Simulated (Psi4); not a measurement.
## AlBH₆: single-point calculation (part 1 of 2)

The run: single-point calculation of AlBH₆ (H2Al(BH4)). Method and program: CC2/2ZaPa-NR, RHF (Psi4 1.11).

The geometry comes from this level: GFN2-xTB.

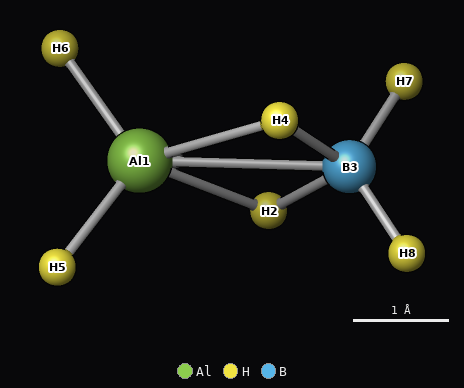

The structure (ball-and-stick view, seen at a tilt; atoms are numbered from 1 in the order of the input). Sticks mark near contacts. Bond lengths as drawn: Al–B 2.22 Å, Al–H 1.55 to 1.76 Å and B–H 1.18 to 1.30 Å.

**The input (albh6_ase.py)**
```python
import numpy as np
from ase.calculators.psi4 import Psi4
from ase.io import read

atoms = read('albh6.xyz')
calc = Psi4(atoms=atoms, method='cc2', basis='2ZaPa-NR', memory='1600MB', num_threads=1, charge=0, multiplicity=1, label='calc', reference='rhf')
calc.psi4.set_options({'freeze_core': True, 'scf_type': 'pk', 'basis_guess': True})
atoms.calc = calc

print(f'energy: {atoms.get_potential_energy():.6f} eV')
```

**File albh6.xyz**
```
8
AlBH6
Al    -0.872330    -0.514150    -0.478720
H      0.096830     0.945450    -0.494590
B      0.854410     0.502140     0.466870
H      0.387400    -0.681460     0.733140
H     -0.754240    -1.432160    -1.724810
H     -2.325190    -0.376490     0.049730
H      0.669960     1.182470     1.410950
H      1.943150     0.374200     0.037420
```

Run on 1 thread of Intel Xeon (Granite Rapids), 192 GiB of memory available, shared host.

Launch command:
```bash
python albh6_ase.py
```

**The program's output**
```
//>>>>>>>>>>>>>>>>>>>>>>>>>>>>>>>>>>>//
  //      Guess SCF, pcseg-0 Basis     //
  //<<<<<<<<<<<<<<<<<<<<<<<<<<<<<<<<<<<//

   => Loading Basis Set <=

    Name: PCSEG-0
    Role: ORBITAL
    Keyword: BASIS

         ---------------------------------------------------------
                           SCF Castup computation
         ---------------------------------------------------------
                                   SCF
                              RHF Reference
                        1 Threads,   1525 MiB Core
         ---------------------------------------------------------

  ==> Geometry <==

    Molecular point group: c1
    Full point group: C1

    Geometry (in Angstrom), charge = 0, multiplicity = 1:

       Center              X                  Y                   Z               Mass
    ------------   -----------------  -----------------  -----------------  -----------------
         AL          -0.551871288099    -0.324943396070    -0.302399744981    26.981538530000
         H            0.417288711901     1.134656603930    -0.318269744981     1.007825032230
         B            1.174868711901     0.691346603930     0.643190255019    11.009305360000
         H            0.707858711901    -0.492253396070     0.909460255019     1.007825032230
         H           -0.433781288099    -1.242953396070    -1.548489744981     1.007825032230
         H           -2.004731288099    -0.187283396070     0.226050255019     1.007825032230
         H            0.990418711901     1.371676603930     1.587270255019     1.007825032230
         H            2.263608711901     0.563406603930     0.213740255019     1.007825032230

  Running in c1 symmetry.

  Rotational constants: A =      2.21100  B =      0.30390  C =      0.28658 [cm^-1]
  Rotational constants: A =  66284.20915  B =   9110.78569  C =   8591.51039 [MHz]
  Nuclear repulsion =   50.055727267243114

  Charge       = 0
  Multiplicity = 1
  Electrons    = 24
  Nalpha       = 12
  Nbeta        = 12

  ==> Algorithm <==

  SCF Algorithm Type is PK.
  DIIS enabled.
  MOM disabled.
  Fractional occupation disabled.
  Guess Type is SAD.
  Energy threshold   = 1.00e-08
  Density threshold  = 1.00e-08
  Integral threshold = 1.00e-12

  ==> Primary Basis <==

  Basis Set: PCSEG-0
    Blend: PCSEG-0
    Number of shells: 24
    Number of basis functions: 34
    Number of Cartesian functions: 34
    Spherical Harmonics?: true
    Max angular momentum: 1

  ==> Integral Setup <==

  Using in-core PK algorithm.
   Calculation information:
      Number of atoms:                   8
      Number of AO shells:              24
      Number of primitives:             42
      Number of atomic orbitals:        34
      Number of basis functions:        34

      Integral cutoff                 1.00e-12
      Number of threads:                 1

  Performing in-core PK
  Using 354620 doubles for integral storage.
  We computed 44422 shell quartets total.
  Whereas there are 45150 unique shell quartets.

  ==> DiskJK: Disk-Based J/K Matrices <==

    J tasked:                  Yes
    K tasked:                  Yes
    wK tasked:                  No
    Memory [MiB]:             1144
    Schwarz Cutoff:          1E-12

  Minimum eigenvalue in the overlap matrix is 7.3093583746E-03.
  Reciprocal condition number of the overlap matrix is 1.3705525558E-03.
    Using symmetric orthogonalization.

  ==> Pre-Iterations <==

  SCF Guess: Superposition of Atomic Densities via on-the-fly atomic UHF (no occupation information).

   -------------------------
    Irrep   Nso     Nmo
   -------------------------
     A         34      34
   -------------------------
    Total      34      34
   -------------------------

  ==> Iterations <==

                        Total Energy        Delta E     RMS |[F,P]|

   @RHF iter SAD:  -269.05925752684999   -2.69059e+02   0.00000e+00
   @RHF iter   1:  -269.60024060981942   -5.40983e-01   5.37777e-03 ADIIS/DIIS
   @RHF iter   2:  -269.62849638042422   -2.82558e-02   1.46437e-03 ADIIS/DIIS
   @RHF iter   3:  -269.63076266161437   -2.26628e-03   3.74894e-04 ADIIS/DIIS
   @RHF iter   4:  -269.63102223989983   -2.59578e-04   6.75122e-05 DIIS
   @RHF iter   5:  -269.63103119269061   -8.95279e-06   1.02161e-05 DIIS
   @RHF iter   6:  -269.63103139560860   -2.02918e-07   1.92049e-06 DIIS
   @RHF iter   7:  -269.63103140368696   -8.07836e-09   3.95377e-07 DIIS
   @RHF iter   8:  -269.63103140405201   -3.65048e-10   6.17287e-08 DIIS
   @RHF iter   9:  -269.63103140406088   -8.86757e-12   8.30557e-09 DIIS
  Energy and wave function converged.

  ==> Post-Iterations <==

    Orbital Energies [Eh]
    ---------------------

    Doubly Occupied:

       1A    -58.477713     2A     -7.604051     3A     -4.879487
       4A     -3.277821     5A     -3.276729     6A     -3.276260
       7A     -0.817945     8A     -0.587600     9A     -0.530355
      10A     -0.508117    11A     -0.495462    12A     -0.446511

    Virtual:

      13A      0.050776    14A      0.130843    15A      0.157079
      16A      0.163453    17A      0.228549    18A      0.242545
      19A      0.266350    20A      0.328228    21A      0.382951
      22A      0.486019    23A      0.629251    24A      0.645078
      25A      0.708194    26A      0.727058    27A      0.735178
      28A      0.744954    29A      0.996626    30A      1.020248
      31A      1.036333    32A      1.061314    33A      1.136960
      34A      1.170432

    Final Occupation by Irrep:
              A
    DOCC [    12 ]
    NA   [    12 ]
    NB   [    12 ]

  @RHF Final Energy:  -269.63103140406088

   => Energetics <=

    Nuclear Repulsion Energy =             50.0557272672431139
    One-Electron Energy =                -471.0174143969113629
    Two-Electron Energy =                 151.3306557256073575
    Total Energy =                       -269.6310314040608773

Computation Completed

  //>>>>>>>>>>>>>>>>>>>>>>>>>>>>>>>>>>>//
  //                SCF                //
  //<<<<<<<<<<<<<<<<<<<<<<<<<<<<<<<<<<<//

   => Loading Basis Set <=

    Name: 2ZAPA-NR
    Role: ORBITAL
    Keyword: BASIS

         ---------------------------------------------------------
                                   SCF
                              RHF Reference
                        1 Threads,   1525 MiB Core
         ---------------------------------------------------------

  ==> Geometry <==

    Molecular point group: c1
    Full point group: C1

    Geometry (in Angstrom), charge = 0, multiplicity = 1:

       Center              X                  Y                   Z               Mass
    ------------   -----------------  -----------------  -----------------  -----------------
         AL          -0.551871288099    -0.324943396070    -0.302399744981    26.981538530000
         H            0.417288711901     1.134656603930    -0.318269744981     1.007825032230
         B            1.174868711901     0.691346603930     0.643190255019    11.009305360000
         H            0.707858711901    -0.492253396070     0.909460255019     1.007825032230
         H           -0.433781288099    -1.242953396070    -1.548489744981     1.007825032230
         H           -2.004731288099    -0.187283396070     0.226050255019     1.007825032230
         H            0.990418711901     1.371676603930     1.587270255019     1.007825032230
         H            2.263608711901     0.563406603930     0.213740255019     1.007825032230

  Running in c1 symmetry.

  Rotational constants: A =      2.21100  B =      0.30390  C =      0.28658 [cm^-1]
  Rotational constants: A =  66284.20915  B =   9110.78569  C =   8591.51039 [MHz]
  Nuclear repulsion =   50.055727267243114

  Charge       = 0
  Multiplicity = 1
  Electrons    = 24
  Nalpha       = 12
  Nbeta        = 12

  ==> Algorithm <==

  SCF Algorithm Type is PK.
  DIIS enabled.
  MOM disabled.
  Fractional occupation disabled.
  Guess Type is SAD.
  Energy threshold   = 1.00e-08
  Density threshold  = 1.00e-08
  Integral threshold = 1.00e-12

  ==> Primary Basis <==

  Basis Set: 2ZAPA-NR
    Blend: 2ZAPA-NR
    Number of shells: 43
    Number of basis functions: 81
    Number of Cartesian functions: 84
    Spherical Harmonics?: true
    Max angular momentum: 2

  Computing basis projection from PCSEG-0 to 2ZAPA-NR

  ==> Integral Setup <==

  Using in-core PK algorithm.
   Calculation information:
      Number of atoms:                   8
      Number of AO shells:              43
      Number of primitives:             99
      Number of atomic orbitals:        84
      Number of basis functions:        81

      Integral cutoff                 1.00e-12
      Number of threads:                 1

  Performing in-core PK
  Using 11032362 doubles for integral storage.
  We computed 446627 shell quartets total.
  Whereas there are 447931 unique shell quartets.

  ==> DiskJK: Disk-Based J/K Matrices <==

    J tasked:                  Yes
    K tasked:                  Yes
    wK tasked:                  No
    Memory [MiB]:             1144
    Schwarz Cutoff:          1E-12

  Minimum eigenvalue in the overlap matrix is 1.8648384026E-04.
  Reciprocal condition number of the overlap matrix is 1.6126349316E-05.
    Using symmetric orthogonalization.

  ==> Pre-Iterations <==

  SCF Guess: Orbitals guess was supplied from a previous computation.

   -------------------------
    Irrep   Nso     Nmo
   -------------------------
     A         81      81
   -------------------------
    Total      81      81
   -------------------------

  ==> Iterations <==

                        Total Energy        Delta E     RMS |[F,P]|

   @RHF iter   0:  -269.98998921500203   -2.69990e+02   4.41265e-03
   @RHF iter   1:  -270.05931676209633   -6.93275e-02   6.82906e-04 ADIIS/DIIS
   @RHF iter   2:  -270.06215054379857   -2.83378e-03   1.75895e-04 ADIIS/DIIS
   @RHF iter   3:  -270.06237986750307   -2.29324e-04   3.58800e-05 DIIS
   @RHF iter   4:  -270.06239135444702   -1.14869e-05   6.80979e-06 DIIS
   @RHF iter   5:  -270.06239179198320   -4.37536e-07   1.22610e-06 DIIS
   @RHF iter   6:  -270.06239180782563   -1.58424e-08   2.25212e-07 DIIS
   @RHF iter   7:  -270.06239180831761   -4.91980e-10   2.33736e-08 DIIS
   @RHF iter   8:  -270.06239180832330   -5.68434e-12   2.48592e-09 DIIS
  Energy and wave function converged.

  ==> Post-Iterations <==

    Orbital Energies [Eh]
    ---------------------

    Doubly Occupied:
```

Timing: the Psi4 run behind this (8 atoms in its input) took 7.2 s of wall time on one thread of Intel Xeon 6975P-C (Granite Rapids). The machine was shared, so the time is rough.
